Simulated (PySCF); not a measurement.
# ClH6NSi2: runs on many settings

Which settings matter for ClH6NSi2 (`N[SiH2][SiH2]Cl`)?

Computed with PySCF 2.14.0, with density-fitted response routines of our own, on a single molecule in the gas phase. Atoms count from 0, in the outputs and in this text.

## (1) The starting structure

10 atoms, charge 0, multiplicity 1; geometry from: GFN2-xTB.

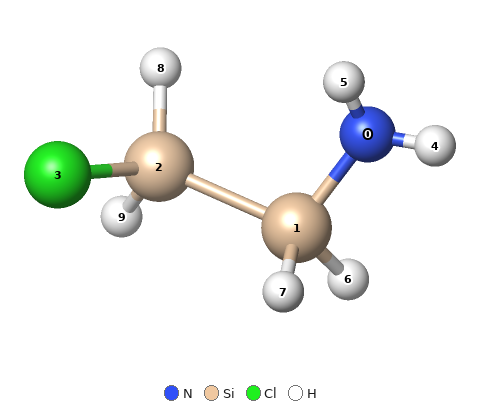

The starting geometry (nitrogen blue, silicon light orange, chlorine green, hydrogen white), atoms numbered.

## (2) Shielding tensors: PBE0/cc-pVDZ

What the job is given:

```
{"job": {"kind": "nmr", "xc": "PBE0", "basis": "cc-pVDZ", "pop": false, "gauge": [0, 0, 0], "grid": 0, "scf": {"max_cycle": 73}}, "charge": 0, "multiplicity": 1}
N     -1.675628    -0.492681     0.316463
Si    -0.551756     0.684264    -0.252518
Si     1.517508    -0.336497    -0.226659
Cl     2.641103     0.339113     1.328709
H     -2.662168    -0.305951     0.235135
H     -1.495471    -0.976898     1.181222
H     -1.030502     0.983807    -1.605406
H     -0.575300     1.958189     0.493962
H      1.521600    -1.794320    -0.072914
H      2.319497    -0.054372    -1.420521
```

Level: common gauge origin PBE0/cc-pVDZ NMR shielding, non-relativistic, gas phase.

Command:

```bash
OMP_NUM_THREADS=1 python probes_run.py task.json out
```

The driver reads the jobs from task.json and runs them one after another.

The program printed:

```text
final grid: 9656 points
cycle   1  E = -1097.0709688981  dE =  2.111e-01  |g| = 4.466e-01  |ddm| = 5.356e+00
cycle   2  E = -1097.0350163039  dE =  3.595e-02  |g| = 5.910e-01  |ddm| = 1.752e+00
cycle   3  E = -1097.1179794724  dE = -8.296e-02  |g| = 4.754e-02  |ddm| = 9.504e-01
cycle   4  E = -1097.1185196951  dE = -5.402e-04  |g| = 1.674e-02  |ddm| = 1.201e-01
cycle   5  E = -1097.1186003671  dE = -8.067e-05  |g| = 3.317e-03  |ddm| = 4.631e-02
cycle   6  E = -1097.1186038983  dE = -3.531e-06  |g| = 5.807e-04  |ddm| = 8.566e-03
cycle   7  E = -1097.1186040014  dE = -1.031e-07  |g| = 1.089e-04  |ddm| = 1.775e-03
cycle   8  E = -1097.1186040053  dE = -3.875e-09  |g| = 2.132e-05  |ddm| = 2.949e-04
cycle   9  E = -1097.1186040054  dE = -1.683e-10  |g| = 5.531e-06  |ddm| = 6.060e-05
converged SCF energy = -1097.1186040054

GIAO shielding tensors (ppm)
atom      isotropic    diamagn.    paramagn.     s11        s22        s33       span
  0 N      299.159     417.927    -118.768    257.274    318.886    321.316     64.042
  1 Si     515.009    1011.100    -496.091    439.433    522.243    583.351    143.918
  2 Si     531.424    1029.081    -497.657    493.296    522.072    578.905     85.609
  3 Cl    1115.667    1146.447     -30.780   1005.870   1168.450   1172.681    166.812
  4 H       15.950     -51.632      67.582     -9.459     -0.282     57.591     67.050
  5 H       60.440      64.302      -3.862     19.849     62.470     99.001     79.152
  6 H       32.133      41.693      -9.560      6.113     19.393     70.892     64.779
  7 H       41.768      55.685     -13.917     -4.092     38.464     90.933     95.025
  8 H       52.109      67.653     -15.544    -18.009     49.347    124.990    142.999
  9 H       16.394      14.632       1.762    -54.401      0.393    103.191    157.593
```

It took 5 s on 1 thread of Arm Neoverse V1, shared host; peak memory 0.4 GiB.

The run ended normally, but its values are not to be used for the molecule: grid level 0 is too coarse; a common gauge origin replaces GIAOs, so the shieldings depend on where the origin lies.

## (3) Spin-spin couplings: wB97X-D/aug-pcSseg-1

The job, as its differences from that of step 2:

```diff
@@ -1,2 +1,2 @@
-{"job": {"kind": "nmr", "xc": "PBE0", "basis": "cc-pVDZ", "pop": false, "gauge": [0, 0, 0], "grid": 0, "scf": {"max_cycle": 73}}, "charge": 0, "multiplicity": 1}
+{"job": {"kind": "j", "xc": "wB97X-D", "basis": "aug-pcSseg-1", "scf": {"damp": 0.3}, "grid": 1}, "charge": 0, "multiplicity": 1}
 N     -1.675628    -0.492681     0.316463
```

Level: wB97X-D/aug-pcSseg-1 indirect spin-spin coupling, non-relativistic, gas phase.

The program printed:

```text
damping 0.30 in the first 6 cycles
final grid: 39096 points
cycle   1  E = -1097.4913460825  dE =  1.446e-01  |g| = 4.486e-01  |ddm| = 3.222e+00
cycle   2  E = -1097.5355738557  dE = -4.423e-02  |g| = 2.076e-01  |ddm| = 6.601e-01
cycle   3  E = -1097.5430974579  dE = -7.524e-03  |g| = 9.260e-02  |ddm| = 2.829e-01
cycle   4  E = -1097.5446920383  dE = -1.595e-03  |g| = 4.454e-02  |ddm| = 1.204e-01
cycle   5  E = -1097.5450448903  dE = -3.529e-04  |g| = 2.054e-02  |ddm| = 5.864e-02
cycle   6  E = -1097.5450498945  dE = -5.004e-06  |g| = 2.222e-02  |ddm| = 3.979e-02
cycle   7  E = -1097.5450311091  dE =  1.879e-05  |g| = 2.440e-02  |ddm| = 3.406e-02
cycle   8  E = -1097.5451482605  dE = -1.172e-04  |g| = 3.157e-04  |ddm| = 1.753e-02
cycle   9  E = -1097.5451483541  dE = -9.360e-08  |g| = 1.379e-04  |ddm| = 1.896e-03
cycle  10  E = -1097.5451483591  dE = -5.003e-09  |g| = 1.887e-05  |ddm| = 2.521e-04
cycle  11  E = -1097.5451483594  dE = -3.101e-10  |g| = 3.007e-06  |ddm| = 9.811e-05
converged SCF energy = -1097.5451483594

Indirect spin-spin couplings (Hz)
  i      j    bonds     total        FC       PSO       DSO        SD
  0 N    1 Si   1     19.453    21.235    -2.216     0.030     0.403
  0 N    2 Si   2      5.829     5.815    -0.007    -0.000     0.021
  0 N    4 H    1    -72.374   -68.515    -3.070    -0.293    -0.497
  0 N    5 H    1    -72.752   -68.817    -3.126    -0.304    -0.506
  0 N    6 H    2     -3.716    -3.769    -0.037     0.080     0.010
  0 N    7 H    2     -1.329    -1.400    -0.071     0.154    -0.012
  0 N    8 H    3     -0.243    -0.205    -0.012    -0.032     0.006
  0 N    9 H    3     -3.296    -3.376    -0.048     0.128    -0.001
  1 Si   2 Si   1    118.077   115.619    -0.504     0.050     2.912
  1 Si   4 H    2      1.570     0.854     0.392     0.375    -0.050
  1 Si   5 H    2     -0.207    -0.812     0.362     0.361    -0.118
  1 Si   6 H    1   -173.224  -173.333     0.804    -0.283    -0.411
  1 Si   7 H    1   -177.348  -177.554     0.911    -0.285    -0.419
  1 Si   8 H    2     -8.356    -8.416    -0.051     0.155    -0.044
  1 Si   9 H    2    -12.057   -12.108    -0.016     0.121    -0.054
  2 Si   4 H    3    -11.007   -11.067    -0.232     0.307    -0.016
  2 Si   5 H    3     -0.371    -0.464     0.059    -0.037     0.071
  2 Si   6 H    2     -8.395    -8.400    -0.033     0.115    -0.077
  2 Si   7 H    2    -13.176   -13.175    -0.048     0.117    -0.070
  2 Si   8 H    1   -190.651  -190.939     1.101    -0.326    -0.488
  2 Si   9 H    1   -178.483  -178.746     1.069    -0.319    -0.486
  4 H    5 H    2     -7.357    -8.311     5.662    -4.709         -
  4 H    6 H    3      1.074     1.114     0.365    -0.405         -
  4 H    7 H    3     -1.346    -0.975     0.804    -1.175         -
  4 H    8 H    4     -0.544    -0.406     1.052    -1.190         -
  4 H    9 H    4      1.859     2.391     0.961    -1.493         -
  5 H    6 H    3      8.466     9.308     2.209    -3.050         -
  5 H    7 H    3     -1.587    -1.176     0.930    -1.342         -
  5 H    8 H    4      0.374     0.069    -0.432     0.736         -
  5 H    9 H    4     -0.692    -0.002     0.715    -1.405         -
  6 H    7 H    2      2.991     3.925     0.730    -1.665         -
  6 H    8 H    3      0.668     1.283     0.525    -1.140         -
  6 H    9 H    3      0.052     0.030     0.007     0.015         -
  7 H    8 H    3      2.213     3.164     0.783    -1.733         -
  7 H    9 H    3      0.719     1.298     0.479    -1.058         -
  8 H    9 H    2     -1.684    -0.867     0.713    -1.530         -
```

It took 28 s on 1 thread of Arm Neoverse V1, shared host; peak memory 0.82 GiB.

This basis has no tight s functions, so the Fermi-contact terms are rough.

Couplings of 1 Hz or more, nine at most for each number of bonds, with means over like pairs (isotopes 1H, 15N, 29Si):

```
   pair  bonds  J (Hz)  Fermi contact (Hz)
 Si2–H8      1  -184.6              -184.8
 Si1–H6      1  -175.3              -175.4
Si1–Si2      1   118.1               115.6
  N0–H4      1   -72.6               -68.7
 N0–Si1      1    19.5                21.2
 Si2–H6      2   -10.8               -10.8
 Si1–H8      2   -10.2               -10.3
  H4–H5      2    -7.4                -8.3
 N0–Si2      2     5.8                 5.8
  H6–H7      2     3.0                 3.9
  N0–H6      2    -2.5                -2.6
  H8–H9      2    -1.7                -0.9
 Si2–H4      3    -5.7                -5.8
  N0–H8      3    -1.8                -1.8
  H4–H6      3     1.7                 2.1
  H6–H9      3     1.1                 1.6
```

The spin-dipole term was solved for some atoms only; pairs without it lack that part.

The response was solved for the nuclei of H, N, Si alone, so couplings that need other nuclei can be missing.

Quadrupole couplings from the field gradients of the same density:

```
atom  isotope  eQq/h (MHz)     η
 Cl3     35Cl        -40.8  0.02
  N0      14N       -4.375  0.29
```

## (4) Nuclear shieldings: revPBE/IGLO-III

The job, as its differences from that of step 3:

```diff
@@ -1,2 +1,2 @@
-{"job": {"kind": "j", "xc": "wB97X-D", "basis": "aug-pcSseg-1", "scf": {"damp": 0.3}, "grid": 1}, "charge": 0, "multiplicity": 1}
+{"job": {"kind": "nmr", "xc": "revPBE", "basis": "IGLO-III", "pop": true, "scf": {"aux": "def2-universal-jkfit"}}, "charge": 0, "multiplicity": 1}
 N     -1.675628    -0.492681     0.316463
```

Method: GIAO revPBE/IGLO-III NMR shielding, non-relativistic, gas phase.

The program printed:

```text
final grid: 78824 points
cycle   1  E = -1097.3690036440  dE =  8.465e-02  |g| = 5.995e-01  |ddm| = 2.350e+00
cycle   2  E = -1097.1799270579  dE =  1.891e-01  |g| = 1.055e+00  |ddm| = 9.673e-01
cycle   3  E = -1097.4309570164  dE = -2.510e-01  |g| = 1.490e-01  |ddm| = 6.850e-01
cycle   4  E = -1097.4359673824  dE = -5.010e-03  |g| = 5.147e-02  |ddm| = 1.489e-01
cycle   5  E = -1097.4364932638  dE = -5.259e-04  |g| = 1.428e-02  |ddm| = 5.680e-02
cycle   6  E = -1097.4365411368  dE = -4.787e-05  |g| = 5.232e-03  |ddm| = 1.603e-02
cycle   7  E = -1097.4365485507  dE = -7.414e-06  |g| = 8.992e-04  |ddm| = 4.052e-03
cycle   8  E = -1097.4365487363  dE = -1.856e-07  |g| = 2.098e-04  |ddm| = 9.138e-04
cycle   9  E = -1097.4365487468  dE = -1.045e-08  |g| = 6.626e-05  |ddm| = 2.126e-04
cycle  10  E = -1097.4365487478  dE = -1.064e-09  |g| = 7.744e-06  |ddm| = 5.671e-05
cycle  11  E = -1097.4365487479  dE = -1.273e-11  |g| = 3.640e-06  |ddm| = 8.394e-06
converged SCF energy = -1097.4365487479

GIAO shielding tensors (ppm)
atom      isotropic    diamagn.    paramagn.     s11        s22        s33       span
  0 N      258.742     312.478     -53.736    226.862    253.120    296.244     69.382
  1 Si     382.488     891.637    -509.148    336.398    367.740    443.327    106.929
  2 Si     372.360     887.675    -515.315    323.933    357.112    436.036    112.103
  3 Cl    1027.182    1149.205    -122.023    965.178   1056.547   1059.822     94.644
  4 H       32.050      30.031       2.018     24.504     28.342     43.303     18.800
  5 H       32.156      31.193       0.963     24.827     30.063     41.577     16.750
  6 H       26.578      29.733      -3.155     23.714     25.474     30.546      6.832
  7 H       26.117      29.516      -3.399     22.786     24.738     30.829      8.043
  8 H       26.260      29.028      -2.768     22.686     25.024     31.071      8.385
  9 H       26.210      28.539      -2.329     22.113     25.120     31.396      9.282
```

It took 22 s on 1 thread of Arm Neoverse V1, shared host; peak memory 0.8 GiB.

Shifts follow as δ = σ(reference) − σ, with reference shieldings (ppm) from runs at the same level and on the same kind of geometry: ¹H TMS 31.91, ²⁹Si TMS 330.8, ¹⁵N NH3 260.1. The references are single molecules in the gas phase, so shifts against H2O, NH3, PH3, H3PO4 or CFCl3 are not on the usual liquid scales and can be off by tens of ppm. Atoms listed in one row are averaged.

```
 atoms                             environment  σ (ppm)  δ (ppm)
H8, H9  hydrogen on a silicon bonded to Cl, Si    26.23     5.67
H6, H7   hydrogen on a silicon bonded to N, Si    26.35     5.56
H4, H5     hydrogen on a nitrogen bonded to Si    32.10    -0.20
    N0              nitrogen bonded to Si, 2 H    258.7      1.3
   Si2           silicon bonded to Cl, Si, 2 H    372.4    -41.6
   Si1            silicon bonded to N, Si, 2 H    382.5    -51.7
   Cl3                   chlorine bonded to Si     1027        –
```

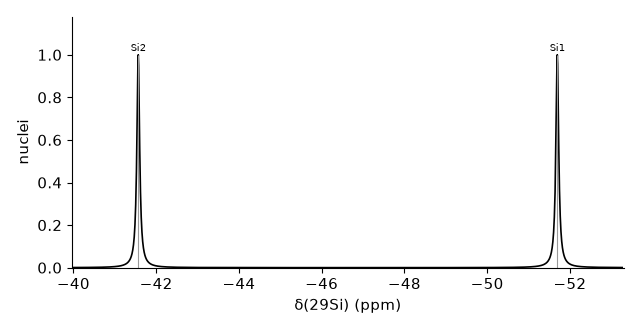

²⁹Si lines at the computed shifts, without couplings. Lines are broadened to a width of 0.08 ppm (Lorentzian).

The run also stored atomic charges by several schemes (e):

```
atoms  Mulliken    IAO  Hirshfeld  ESP fit
   N0     -0.63  -0.85      -0.29    -0.92
  Si1      0.64   0.61       0.27     0.55
  Si2      0.73   0.49       0.23     0.02
  Cl3     -0.37  -0.31      -0.11    -0.11
```

Hirshfeld charges:

```
atom  value (e)
  N0      -0.29
 Si1       0.27
 Si2       0.23
 Cl3      -0.11
  H4       0.11
  H5       0.11
  H6      -0.08
  H7      -0.09
  H8      -0.07
  H9      -0.08
```

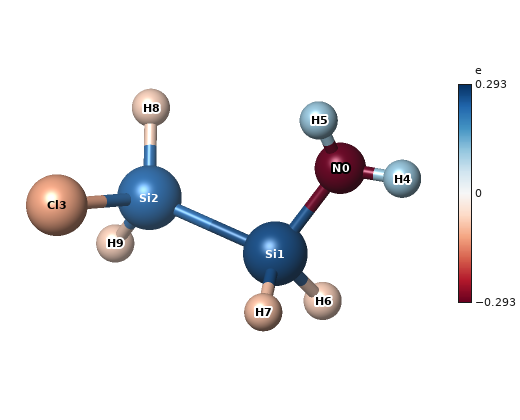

Hirshfeld charges, as colours on the atoms.

Mayer bond orders: N0–Si1 0.96, Si1–Si2 1.03, Si2–Cl3 0.99.

(Part 1 of 2 ends here.)
